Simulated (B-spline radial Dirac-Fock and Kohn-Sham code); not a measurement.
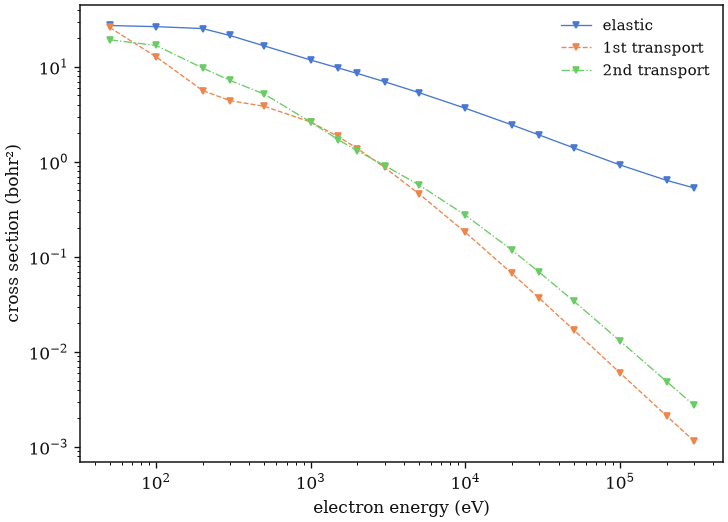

Fig. 1. Integrated elastic and transport cross sections for electrons against energy. System: neutral Rn. Computed with a B-spline radial code: Dirac partial waves in the static Dirac–Fock field with Furness–McCarthy exchange, no polarisation or absorption.

The elastic and first transport cross sections are 27.2 and 26.0 bohr² at 50.0 eV, 6.98 and 0.874 bohr² at 3.00 keV and 0.533 and 0.00116 bohr² at 300 keV. Their ratio rises overall from 1.0 to 460 as the scattering turns forward. The model is rough under about 200 eV.
